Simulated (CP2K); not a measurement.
**CH5AlF− (SMILES F[CH2][AlH3-]) at AM1**

Aim: the vertical ionisation energy of CH5AlF− at AM1, from 2 runs. 

Program for the calculation: CP2K 2026.2.

2 further runs of the same task are left out: 2 that didn't finish.

## 1. The molecule

CH5AlF−: 8 atoms, total charge -1, spin state singlet. As SMILES, `F[CH2][AlH3-]`. Geometry: a GFN2-xTB relaxation, a rough one for these elements and not checked as a minimum.

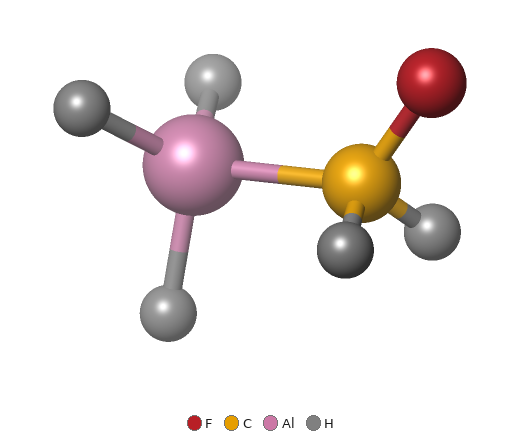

The structure, seen from a chosen angle (fluorine red, carbon amber, aluminium pink, hydrogen grey).

## 2. Energy and gradient at AM1

Contents of molecule.xyz:

```xyz
8

F     -1.338990     1.360100    -1.094240
C     -0.580710     0.193470    -0.820250
Al     0.577840    -0.143880     0.865850
H      0.062250     0.084280    -1.716300
H     -1.320360    -0.626150    -0.914260
H     -0.315250    -0.170740     2.199610
H      1.142260    -1.618890     0.501480
H      1.772960     0.921800     0.978110
```

Contents of calc.inp:

```
&GLOBAL
  PROJECT calc
  RUN_TYPE ENERGY_FORCE
  PRINT_LEVEL MEDIUM
&END GLOBAL

&FORCE_EVAL
  METHOD QS
  &DFT
    CHARGE -1
    &QS
      METHOD AM1
      EPS_DEFAULT 1.0E-10
      &SE
        &COULOMB
          CUTOFF [angstrom] 50
          RC_RANGE [angstrom] 0
        &END COULOMB
        &EXCHANGE
          CUTOFF [angstrom] 50
          RC_RANGE [angstrom] 0
        &END EXCHANGE
      &END SE
    &END QS
    &POISSON
      PERIODIC NONE
      POISSON_SOLVER ANALYTIC
    &END POISSON
    &SCF
      SCF_GUESS ATOMIC
      EPS_SCF 1.0E-07
      MAX_SCF 100
      ADDED_MOS 8
      &DIAGONALIZATION
        ALGORITHM STANDARD
      &END DIAGONALIZATION
      &MIXING
        METHOD DIRECT_P_MIXING
        ALPHA 0.4
      &END MIXING
    &END SCF
    &PRINT
      &MOMENTS
        PERIODIC F
        REFERENCE COM
        MAX_MOMENT 1
      &END MOMENTS
      &MO ON
        ENERGIES T
        OCCUPATION_NUMBERS T
        NDIGITS 6
        &EACH
          QS_SCF 0
        &END EACH
        ADD_LAST NUMERIC
      &END MO
      &HIRSHFELD OFF
      &END HIRSHFELD
    &END PRINT
  &END DFT
  &SUBSYS
    &CELL
      ABC 13.1 13 13.9
      PERIODIC NONE
    &END CELL
    &TOPOLOGY
      COORD_FILE_NAME molecule.xyz
      COORD_FILE_FORMAT XYZ
      &CENTER_COORDINATES
      &END CENTER_COORDINATES
    &END TOPOLOGY
  &END SUBSYS
  &PRINT
    &FORCES ON
    &END FORCES
  &END PRINT
&END FORCE_EVAL
```

Started as:

```
$ OMP_NUM_THREADS=1 cp2k.psmp calc.inp > calc.out
```

What it wrote:

```text
CP2K| version string:                                       CP2K version 2026.2
[...]
 GLOBAL| Method name                                                        CP2K
[...]
 GLOBAL| Run type                                                   ENERGY_FORCE
[...]
 *** WARNING in qs_environment.F:2210 :: More added MOs requested than     ***
 *** available. The full set of unoccupied MOs will be used. Use           ***
 *** 'ADDED_MOS -1' to always use all available MOs and to get rid of this ***
[...]
                             - Atoms:                                          8
[...]
                             - Spherical basis functions:                     17
[...]
 Number of electrons:                                                         20
[...]
     1 P_Mix/Diag. 0.40E+00    0.0     0.74085160       -23.2282659794 -2.32E+01
[...]
    21 DIIS/Diag.  0.49E-07    0.0     0.00000005       -26.9458501680  2.49E-14
  *** SCF run converged in    21 steps ***
  Core-core repulsion energy [eV]:                            836.30069016908465
  Core Hamiltonian energy [eV]:                             -1188.19621233924204
  Two-electron integral energy [eV]:                         -762.67670018485569
  Electronic energy [eV]:                                   -1569.53456243166988
  Total energy [eV]:                                         -733.23387226258524
  Atomic reference energy [eV]:                               729.48276032376521
  Heat of formation [kcal/mol]:                               -86.50270314155809
[...]
 SE_DIPOLE| Moment [Debye]          2.38909394      -0.84448856       3.34639846
 SE_DIPOLE| Derivative [a.u.]       0.00000000       0.00000000       0.00000000
 ENERGY| Total FORCE_EVAL ( QS ) energy [hartree]            -26.945850167995768
 FORCES| Atomic forces [hartree/bohr]
 FORCES|   Atom     x               y               z               |f|
 FORCES|      1  2.36360877E-02 -2.37931375E-02  1.97502029E-02   3.89210553E-02
 FORCES|      2 -1.79244329E-02  2.85229875E-02 -6.16767491E-03   3.42474280E-02
 FORCES|      3  3.85845154E-03 -5.59262061E-03  1.08400027E-03   6.88041497E-03
 FORCES|      4  1.43004253E-02 -1.20544717E-03 -4.07038946E-04   1.43569129E-02
 FORCES|      5 -3.13568573E-03 -1.02215446E-02  9.78905274E-03   1.44961392E-02
 FORCES|      6  2.07659559E-02  8.44996192E-04 -3.17526716E-02   3.79495863E-02
 FORCES|      7 -1.30489857E-02  3.62515553E-02  1.05825492E-02   3.99554957E-02
 FORCES|      8 -2.84518161E-02 -2.48067890E-02 -2.87841957E-03   3.78572043E-02
 FORCES| Sum    -2.77555756E-16  6.93889390E-18 -4.09394740E-16
 FORCES| Total atomic force                                       4.94660893E-16
[...]
```

Wall time 0.22 s (1 thread of Arm Neoverse V2, shared host).

## 3. Doublet neutral CH5AlF at the same level

molecule.xyz is that of step 2.

Contents of qs.inp:

```
&GLOBAL
 PROJECT qs
 RUN_TYPE ENERGY_FORCE
 PRINT_LEVEL MEDIUM
&END GLOBAL
&FORCE_EVAL
 METHOD QS
 &DFT
  MULTIPLICITY 2
  UKS T
  &QS
   METHOD AM1
   EPS_DEFAULT 1.0E-10
   &SE
    &COULOMB
     CUTOFF [angstrom] 50
     RC_RANGE [angstrom] 0
    &END COULOMB
    &EXCHANGE
     CUTOFF [angstrom] 50
     RC_RANGE [angstrom] 0
    &END EXCHANGE
   &END SE
  &END QS
  &POISSON
   PERIODIC NONE
   POISSON_SOLVER ANALYTIC
  &END POISSON
  ! SCF settings
  &SCF
   SCF_GUESS ATOMIC
   EPS_SCF 1.0E-07
   MAX_SCF 80
   ADDED_MOS 4
   &DIAGONALIZATION
    ALGORITHM STANDARD
   &END DIAGONALIZATION
   &MIXING
    METHOD DIRECT_P_MIXING
    ALPHA 0.4
   &END MIXING
  &END SCF
  &PRINT
   &MOMENTS
    PERIODIC F
    REFERENCE COM
    MAX_MOMENT 1
   &END MOMENTS
   &MO ON
    ENERGIES T
    OCCUPATION_NUMBERS T
    NDIGITS 6
    &EACH
     QS_SCF 0
    &END EACH
    ADD_LAST NUMERIC
   &END MO
   &HIRSHFELD OFF
   &END HIRSHFELD
  &END PRINT
 &END DFT
 ! atoms, cell and kinds
 &SUBSYS
  &CELL
   ABC 13.1 13 13.9
   PERIODIC NONE
  &END CELL
  &TOPOLOGY
   COORD_FILE_NAME molecule.xyz
   COORD_FILE_FORMAT XYZ
   &CENTER_COORDINATES
   &END CENTER_COORDINATES
  &END TOPOLOGY
 &END SUBSYS
 &PRINT
  &FORCES ON
  &END FORCES
 &END PRINT
&END FORCE_EVAL
```

Started as:

```
$ OMP_NUM_THREADS=1 cp2k.psmp -i qs.inp > qs.out 2>&1
```

What it wrote:

```text
CP2K| version string:                                       CP2K version 2026.2
[...]
 GLOBAL| Method name                                                        CP2K
[...]
 GLOBAL| Run type                                                   ENERGY_FORCE
[...]
                             - Atoms:                                          8
[...]
                             - Spherical basis functions:                     17
[...]
 Number of electrons:                                                         10
[...]
     1 P_Mix/Diag. 0.40E+00    0.0     0.36471145       -22.9854549913 -2.30E+01
[...]
    42 DIIS/Diag.  0.55E-07    0.0     0.00000010       -26.7777207419 -1.60E-13
  *** SCF run converged in    42 steps ***
  Core-core repulsion energy [eV]:                            836.30069016908465
  Core Hamiltonian energy [eV]:                             -1156.58094789790289
  Two-electron integral energy [eV]:                         -816.75716036665403
  Electronic energy [eV]:                                   -1564.95952808122979
  Total energy [eV]:                                         -728.65883791214537
  Atomic reference energy [eV]:                               729.48276032376521
  Heat of formation [kcal/mol]:                                19.00010368830903
[...]
 SE_DIPOLE| Moment [Debye]          1.80574877       0.31727120       3.36679188
 SE_DIPOLE| Derivative [a.u.]       0.00000000       0.00000000       0.00000000
 ENERGY| Total FORCE_EVAL ( QS ) energy [hartree]            -26.777720741923478
 FORCES| Atomic forces [hartree/bohr]
 FORCES|   Atom     x               y               z               |f|
 FORCES|      1  5.04671962E-02 -5.80966892E-02  3.55960372E-02   8.47893923E-02
 FORCES|      2 -8.06399193E-02  7.07668127E-02 -7.65367699E-02   1.31790043E-01
 FORCES|      3  3.78460227E-02 -2.02857422E-02  4.61498338E-02   6.30368141E-02
 FORCES|      4  3.16486250E-02  3.15812628E-03  8.48344374E-03   3.29177466E-02
 FORCES|      5 -3.82289151E-03 -1.51095978E-02  2.90820717E-02   3.29951715E-02
 FORCES|      6  1.40337298E-02  3.27446588E-03 -3.63770347E-02   3.91274374E-02
 FORCES|      7 -1.77541775E-02  3.68912416E-02  3.09990240E-03   4.10582991E-02
 FORCES|      8 -3.17785853E-02 -2.05986172E-02 -9.49748410E-03   3.90433569E-02
 FORCES| Sum     8.32667268E-17  5.41233725E-16 -6.24500451E-17
 FORCES| Total atomic force                                       5.51150887E-16
[...]
```

It took 0.28 s on 1 thread of Arm Neoverse V2, shared host.

## 4. Results

Level: AM1.

```
                                                         quantity           value
                                    singlet CH5AlF−: total energy    -26.94585 Eh
                                     singlet CH5AlF−: HOMO energy        -5.00 eV
                                     singlet CH5AlF−: LUMO energy         6.74 eV
                                   singlet CH5AlF−: HOMO–LUMO gap        11.74 eV
       singlet CH5AlF−: heat of formation at this unrelaxed shape  -86.5 kcal/mol
                        singlet CH5AlF−: largest force on an atom      2.055 eV/Å
                             doublet neutral CH5AlF: total energy    -26.77772 Eh
                            doublet neutral CH5AlF: dipole moment          3.83 D
       doublet neutral CH5AlF: HOMO energy (highest over α and β)       -10.35 eV
        doublet neutral CH5AlF: LUMO energy (lowest over α and β)        -4.18 eV
doublet neutral CH5AlF: heat of formation at this unrelaxed shape   19.0 kcal/mol
                 doublet neutral CH5AlF: largest force on an atom      6.777 eV/Å
              vertical detachment energy (to the doublet neutral)        4.575 eV
```

The vertical ionisation energy comes to 4.58 eV (106 kcal/mol). The largest force (singlet CH5AlF−) is 2.05 eV/Å: the shape isn't a stationary point for this species at this level.
